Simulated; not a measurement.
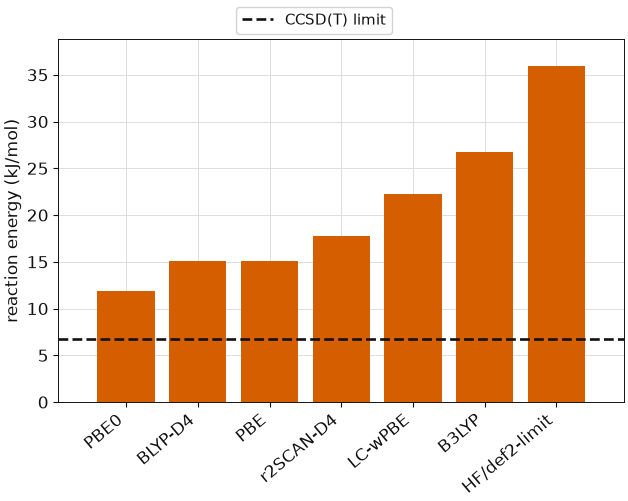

Electronic reaction energy of GeH₃S₃F ([F][Ge]([SH])([SH])[SH]) + H₂S (S) → GeH₄S₄ ([SH][Ge]([SH])([SH])[SH]) + HF (F) (SMILES in brackets) at several levels (functionals in def2-TZVPP unless a basis is named), isolated molecules at PBE0-D4 triple-zeta geometries, minima by their frequencies, no zero-point or thermal terms. The line is frozen-core CCSD(T) at the basis limit (MP2 extrapolated from triple and quadruple zeta, plus CCSD(T) less MP2 in a smaller set). No dispersion term is added to PBE0, PBE, LC-wPBE and B3LYP. The limit lies 5.3 kJ/mol from CCSD(T)/def2-TZVPP, so the line itself is uncertain by a part of that.

Which level comes closest to the line (CCSD(T) limit), and which misses most?

Answer. Closest PBE0 (11.8 kJ/mol), against 6.7 kJ/mol; farthest HF/def2-limit (35.9 kJ/mol).

Give the values.

Answer.
```
        level  kJ/mol  less CCSD(T) limit
         PBE0    11.8                 5.1
      BLYP-D4    15.1                 8.4
          PBE    15.1                 8.4
    r2SCAN-D4    17.8                11.1
      LC-wPBE    22.2                15.5
        B3LYP    26.7                20.0
HF/def2-limit    35.9                29.2
CCSD(T) limit     6.7                 0.0
```

Note: no scalar relativity up to krypton; outer-core shells are correlated without core-valence functions, which makes the correlated values less sure.
